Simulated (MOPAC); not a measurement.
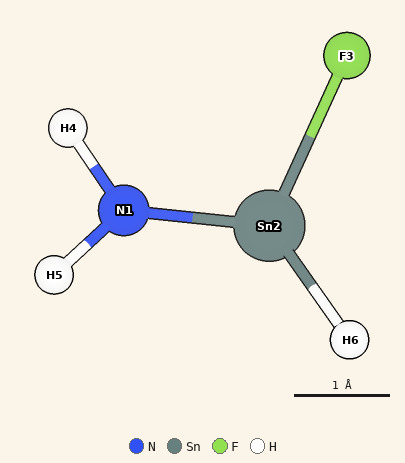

**Figure 1.** The starting structure (ball-and-stick view, seen at a tilt; atoms are numbered from 1 in the order of the input). Sticks mark near contacts. Bond lengths as drawn: F–Sn 2.03 Å, H–N 1.05 Å, H–Sn 1.71 Å and N–Sn 1.57 Å.

# Run report: SnNH₃F (charge +1), geometry relaxation (part 1 of 2)

SnNH₃F, charge +1, computed with PM6-DH2, closed shell, dispersion DH2 (MOPAC 23.2.5).

The geometry was optimised with PM6-DH2.

Output:
```
MOPAC v23.2.5
PM6-DH2 CALCULATION RESULTS

 *  PM6-DH2    - CORRECT DISPERSION AND HYDROGEN BOND TERMS USING PM6-DH2
 *
 *
 *
 *                 CHARGE ON SYSTEM = +1
 *
 *
 *
 *  THREADS=1  - MULTI-THREADING NOT USED
 *  CYCLES=    - DO A MAXIMUM OF 300 STEPS
 *  GNORM      - EXIT WHEN GRADIENT NORM DROPS BELOW 0.050
 *  AUX        - OUTPUT AUXILIARY INFORMATION
 *  DISP       - PRINT DISPERSION AND HYDROGEN BOND ENERGIES
PM6-DH2 GNORM=0.05 CHARGE=1 DISP CYCLES=300 AUX(PRECISION=6) T=10M THREADS=1
 PM6-DH2 optimise

   ATOM   CHEMICAL          X               Y               Z
  NUMBER   SYMBOL      (ANGSTROMS)     (ANGSTROMS)     (ANGSTROMS)

     1       N         -0.50536300  *  -0.04716300  *  -0.60874700  *
     2      Sn          0.14287200  *  -0.47324400  *   0.75388800  *
     3       F          2.14305800  *  -0.34115400  *   0.44929700  *
     4       H         -0.12559200  *  -0.17588400  *  -1.57885200  *
     5       H         -1.40400200  *   0.43498700  *  -0.83975700  *
     6       H         -0.22490000  *   0.47460800  *   2.13206700  *

          CARTESIAN COORDINATES

    NO.       ATOM           X           Y           Z

     1         N         -0.5054     -0.0472     -0.6087
     2        Sn          0.1429     -0.4732      0.7539
     3         F          2.1431     -0.3412      0.4493
     4         H         -0.1256     -0.1759     -1.5789
     5         H         -1.4040      0.4350     -0.8398
     6         H         -0.2249      0.4746      2.1321

           Empirical Formula: H3 N Sn F  =     6 atoms

      MOLECULAR POINT GROUP   :   C1

      RHF CALCULATION, NO. OF DOUBLY OCCUPIED LEVELS = 9

          Geometry optimization using EF

          *********************************************
          *                                           *
          *                 WARNING                   *
          *                                           *
          *********************************************

          Dispersion parameters missing for Tin

          *********************************************
          *                                           *
          *              END OF WARNING               *
          *                                           *
          *********************************************

          DIAGONAL MATRIX USED AS START HESSIAN
```

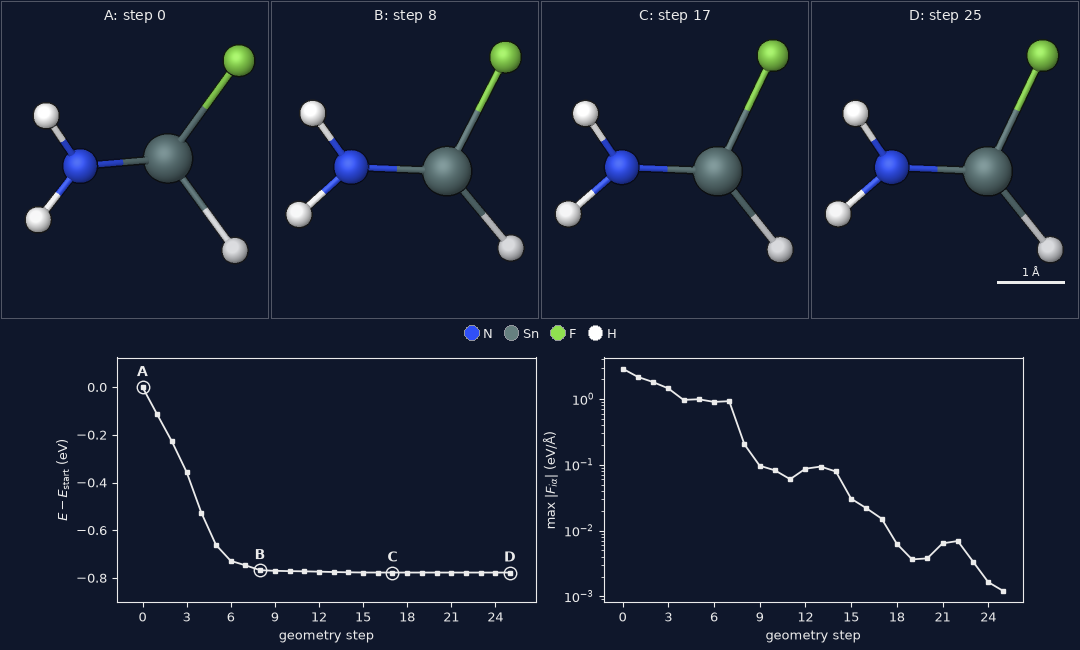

**Figure 2.** Frames of the relaxation (ball-and-stick view, seen at a tilt) above the curves, on which the letters mark them (steps are counted from 0).

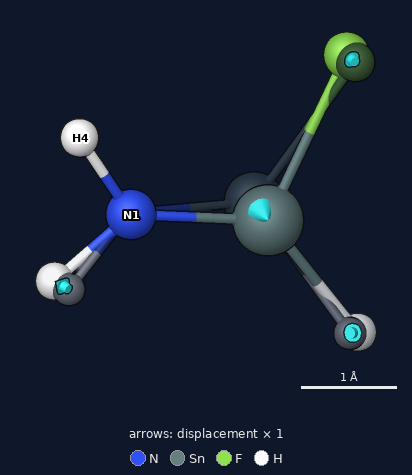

**Figure 3.** Start (faint) and end (solid) with the displacements as teal arrows, at true length (ball-and-stick view, seen at a tilt). The two geometries are laid on each other by the best rigid fit. After 25 geometry steps the energy has fallen by 0.777 eV. The largest force component goes from 2.9 to 0.0012 eV/Å. Sn2 moves most after the best rigid fit: 0.48 Å. Largest moves by element: Sn 0.48 Å, H 0.23 Å, F 0.19 Å, N 0.08 Å. Among the contacts that change: Sn2–F3 2.028 → 1.955 Å, Sn2–H6 1.713 → 1.667 Å, N1–Sn2 1.568 → 1.525 Å, N1–H4 1.050 → 1.075 Å. Among the angles that change: N1–Sn2–H6 117.4° → 134.4°, F3–Sn2–H6 107.3° → 117.6°, H4–N1–H5 99.4° → 96.1°. (Atoms are counted from 1 in the order of the input.)

```
 CYCLE:     1 TIME:   0.004 TIME LEFT: 10.00M  GRAD.:   107.618 HEAT:  120.5011
 CYCLE:     2 TIME:   0.004 TIME LEFT: 10.00M  GRAD.:    74.665 HEAT:  117.8581
 CYCLE:     3 TIME:   0.000 TIME LEFT: 10.00M  GRAD.:    48.439 HEAT:  115.2522
 CYCLE:     4 TIME:   0.004 TIME LEFT: 10.00M  GRAD.:    53.179 HEAT:  112.2910
 CYCLE:     5 TIME:   0.000 TIME LEFT: 10.00M  GRAD.:    38.285 HEAT:  108.3708
 CYCLE:     6 TIME:   0.004 TIME LEFT: 10.00M  GRAD.:    42.887 HEAT:  105.2416
 CYCLE:     7 TIME:   0.000 TIME LEFT: 10.00M  GRAD.:    28.508 HEAT:  103.7065
 CYCLE:     8 TIME:   0.000 TIME LEFT: 10.00M  GRAD.:    35.228 HEAT:  103.2748
 CYCLE:     9 TIME:   0.004 TIME LEFT: 10.00M  GRAD.:     8.262 HEAT:  102.8043
 CYCLE:    10 TIME:   0.000 TIME LEFT: 10.00M  GRAD.:     4.869 HEAT:  102.7420
 CYCLE:    11 TIME:   0.000 TIME LEFT: 10.00M  GRAD.:     4.585 HEAT:  102.7128
 CYCLE:    12 TIME:   0.004 TIME LEFT: 10.00M  GRAD.:     3.028 HEAT:  102.6925
 CYCLE:    13 TIME:   0.000 TIME LEFT: 10.00M  GRAD.:     3.694 HEAT:  102.6615
 CYCLE:    14 TIME:   0.004 TIME LEFT: 10.00M  GRAD.:     4.463 HEAT:  102.6250
 CYCLE:    15 TIME:   0.000 TIME LEFT: 10.00M  GRAD.:     3.529 HEAT:  102.5973
 CYCLE:    16 TIME:   0.004 TIME LEFT: 10.00M  GRAD.:     1.755 HEAT:  102.5790
 CYCLE:    17 TIME:   0.000 TIME LEFT: 10.00M  GRAD.:     1.034 HEAT:  102.5756
 CYCLE:    18 TIME:   0.004 TIME LEFT: 10.00M  GRAD.:     0.580 HEAT:  102.5747
 CYCLE:    19 TIME:   0.004 TIME LEFT: 10.00M  GRAD.:     0.282 HEAT:  102.5744
 CYCLE:    20 TIME:   0.000 TIME LEFT: 10.00M  GRAD.:     0.204 HEAT:  102.5743
 CYCLE:    21 TIME:   0.004 TIME LEFT: 10.00M  GRAD.:     0.178 HEAT:  102.5742
 CYCLE:    22 TIME:   0.000 TIME LEFT: 10.00M  GRAD.:     0.240 HEAT:  102.5741
 CYCLE:    23 TIME:   0.004 TIME LEFT: 10.00M  GRAD.:     0.248 HEAT:  102.5740
 CYCLE:    24 TIME:   0.000 TIME LEFT: 10.00M  GRAD.:     0.149 HEAT:  102.5737
 CYCLE:    25 TIME:   0.004 TIME LEFT: 10.00M  GRAD.:     0.071 HEAT:  102.5737
 CYCLE:    26 TIME:   0.000 TIME LEFT: 10.00M  GRAD.:     0.048 HEAT:  102.5737

     GRADIENT =  0.04849 IS LESS THAN CUTOFF =  0.05000

 -------------------------------------------------------------------------------
 PM6-DH2 GNORM=0.05 CHARGE=1 DISP CYCLES=300 AUX(PRECISION=6) T=10M THREADS=1
 PM6-DH2 optimise

     GEOMETRY OPTIMISED USING EIGENVECTOR FOLLOWING (EF).
     SCF FIELD WAS ACHIEVED

                              PM6-DH2 CALCULATION

          FINAL HEAT OF FORMATION =        102.57368 KCAL/MOL =     429.16828 KJ/MOL

          TOTAL ENERGY            =     -17511.32566 KCAL/MOL = ELECTRONIC ENERGY + CORE-CORE REPULSION
          ENERGY OF ATOMS         =      17614.05151 KCAL/MOL
                              SUM =        102.72585 KCAL/MOL
          DISPERSION ENERGY       =         -0.15217 KCAL/MOL
                              SUM =        102.57368 KCAL/MOL = FINAL HEAT OF FORMATION

          TOTAL ENERGY            =       -759.36295 EV
          ELECTRONIC ENERGY       =      -1542.03367 EV
          CORE-CORE REPULSION     =        782.67072 EV
          COSMO AREA              =         99.13 SQUARE ANGSTROMS
          COSMO VOLUME            =         86.65 CUBIC ANGSTROMS

          GRADIENT NORM           =          0.04849          =       0.01980 PER ATOM
          IONIZATION POTENTIAL    =         17.581695 EV
          HOMO LUMO ENERGIES (EV) =        -17.582 -5.249
          NO. OF FILLED LEVELS    =          9
          MOLECULAR WEIGHT        =        154.7188         POINT GROUP:  Cs

          MOLECULAR DIMENSIONS (Angstroms)

            Atom       Atom       Distance
            H     6    H     4     3.93681
            H     5    F     3     3.72670
            H     5   Sn     2     0.00024

          SCF CALCULATIONS        =         29

          WALL-CLOCK TIME         =      0.055 SECONDS
          COMPUTATION TIME        =      0.032 SECONDS

   ATOM   CHEMICAL          X               Y               Z
  NUMBER   SYMBOL      (ANGSTROMS)     (ANGSTROMS)     (ANGSTROMS)

     1       N         -0.50436936  *  -0.13348792  *  -0.60757797  *
     2      Sn          0.17984007  *  -0.27283467  *   0.74853335  *
     3       F          2.09602969  *  -0.50520666  *   0.43763686  *
     4       H         -0.08692969  *  -0.14900911  *  -1.59757231  *
     5       H         -1.51710897  *   0.00752181  *  -0.91322569  *
     6       H         -0.35114830  *  -0.26552849  *   2.32862881  *

                             CARTESIAN COORDINATES

   1    N       -0.504369363    -0.133487921    -0.607577968
   2   Sn        0.179840068    -0.272834674     0.748533350
   3    F        2.096029694    -0.505206657     0.437636859
   4    H       -0.086929686    -0.149009114    -1.597572315
   5    H       -1.517108967     0.007521808    -0.913225687
   6    H       -0.351148301    -0.265528491     2.328628812

           Empirical Formula: H3 N Sn F  =     6 atoms

      MOLECULAR POINT GROUP   :   Cs

                  EIGENVALUES
 -42.50985 -38.03071 -24.04510 -22.52664 -19.82670 -19.07344 -18.74695 -17.63200
 -17.58170  -5.24884  -4.13954  -2.97472  -1.72513  -0.18928   0.05388

              NET ATOMIC CHARGES AND DIPOLE CONTRIBUTIONS

  ATOM NO.   TYPE          CHARGE      No. of ELECS.   s-Pop       p-Pop
    1          N          -0.864946        5.8649     1.49858     4.36637
    2         Sn           1.741933        2.2581     1.00831     1.24976
    3          F          -0.507875        7.5079     1.97791     5.52996
    4          H           0.326547        0.6735     0.67345
    5          H           0.321517        0.6785     0.67848
    6          H          -0.017175        1.0172     1.01718
 DIPOLE           X         Y         Z       TOTAL
 POINT-CHG.    -5.582     0.678     0.865     5.689
 HYBRID        -0.017     0.069    -1.746     1.747
 SUM           -5.598     0.747    -0.881     5.716

          ATOMIC ORBITAL ELECTRON POPULATIONS

     Atom    s        px        py        pz
    1  N   1.49858   1.31258   1.72821   1.32558
    2 Sn   1.00831   0.40075   0.28627   0.56273
    3  F   1.97791   1.57611   1.97363   1.98023
    4  H   0.67345
    5  H   0.67848
    6  H   1.01718

 *                    *
 * JOB ENDED NORMALLY *
 *                    *

 TOTAL JOB TIME:             0.06 SECONDS

 == MOPAC DONE ==
```

Trajectory as extended XYZ (Å, eV, eV/Å), 26 frames, from step=0 to step=25:
```
6
Properties=species:S:1:pos:R:3:forces:R:3 step=0 energy=5.22542
N    -0.5054   -0.0472   -0.6087    1.1792  -1.1753   2.0585
Sn    0.1429   -0.4732    0.7539    0.6966   2.9031  -1.3420
F     2.1431   -0.3412    0.4493   -1.3940  -0.6687   0.1833
H    -0.1256   -0.1759   -1.5789   -0.0037   0.0326  -0.5156
H    -1.4040    0.4350   -0.8398   -0.4631  -0.0561  -0.1958
H    -0.2249    0.4746    2.1321   -0.0151  -1.0355  -0.1885
6
Properties=species:S:1:pos:R:3:forces:R:3 step=1 energy=5.11081
N    -0.4963   -0.0625   -0.5743   -0.0717  -0.2722  -0.9171
Sn    0.1464   -0.4643    0.7398    1.2351   2.1733   0.9119
F     2.1281   -0.3464    0.4564   -0.9467  -0.6296   0.0942
H    -0.1260   -0.1734   -1.5850   -0.1489   0.0366   0.0807
H    -1.4094    0.4334   -0.8401   -0.0615  -0.2956   0.0157
H    -0.2263    0.4566    2.1321   -0.0063  -1.0126  -0.1854
6
Properties=species:S:1:pos:R:3:forces:R:3 step=2 energy=4.99781
N    -0.4940   -0.0753   -0.5860   -0.0598  -0.0986  -0.0546
Sn    0.1606   -0.4514    0.7421    0.1163   1.8140  -0.0621
F     2.0945   -0.3564    0.4597    0.0644  -0.5612  -0.0314
H    -0.1299   -0.1622   -1.5850   -0.0620  -0.0733  -0.1728
H    -1.4177    0.4256   -0.8343    0.0856  -0.4190   0.0272
H    -0.2302    0.4040    2.1310   -0.1446  -0.6618   0.2936
6
Properties=species:S:1:pos:R:3:forces:R:3 step=3 energy=4.86940
N    -0.4964   -0.0995   -0.5976    0.1406   0.1637   0.0724
Sn    0.1743   -0.4218    0.7365   -0.9233   1.4534   0.3080
F     2.0677   -0.3792    0.4685    1.1449  -0.4625  -0.1864
H    -0.1354   -0.1537   -1.6046   -0.1018  -0.1696  -0.0116
H    -1.4243    0.3845   -0.8147   -0.1765  -0.3319  -0.1815
H    -0.2422    0.3050    2.1967   -0.0839  -0.6530  -0.0008
6
Properties=species:S:1:pos:R:3:forces:R:3 step=4 energy=4.69940
N    -0.4908   -0.1262   -0.6099   -0.1007   0.5216   0.1632
Sn    0.1743   -0.3790    0.7393   -0.4421   0.7406  -0.1476
F     2.0721   -0.4109    0.4640    0.9715  -0.3657  -0.1476
H    -0.1436   -0.1477   -1.6213    0.0435  -0.2800   0.0456
H    -1.4388    0.3174   -0.8195   -0.2680  -0.3015  -0.2672
H    -0.2592    0.1387    2.2530   -0.2041  -0.3150   0.3536
6
Properties=species:S:1:pos:R:3:forces:R:3 step=5 energy=4.56371
N    -0.4953   -0.1456   -0.6208   -0.2285   0.6101   0.3754
Sn    0.1751   -0.3244    0.7375   -0.3036   0.4033   0.9932
F     2.0891   -0.4541    0.4611    0.4207  -0.1973  -0.0832
H    -0.1517   -0.1624   -1.6234    0.2815  -0.2746  -0.1660
H    -1.4670    0.2140   -0.8626   -0.3386  -0.2270  -0.1552
H    -0.2883   -0.0756    2.3709    0.1685  -0.3144  -0.9641
```
